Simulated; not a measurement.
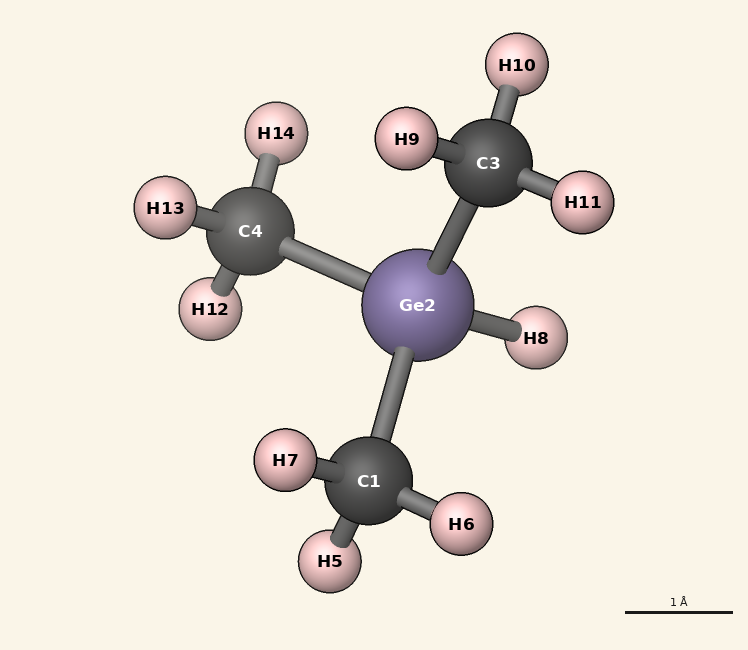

Atoms carry their numbers in the input. Computed geometry: PBE0-D4/def2-TZVP optimisation.

Which atoms are bonded, and how long are the bonds?

```csv
bond,length (Å)
C1–Ge2,1.956
C1–H5,1.091
C1–H6,1.091
C1–H7,1.092
Ge2–C3,1.956
Ge2–C4,1.956
Ge2–H8,1.548
C3–H9,1.092
C3–H10,1.091
C3–H11,1.091
C4–H12,1.091
C4–H13,1.092
C4–H14,1.091
```

Timing: a run of the PBE0-D4/def2-TZVP relaxation behind this took 10 s of wall time on 4 threads of Intel Xeon Platinum 8488C. Shared host; development build.
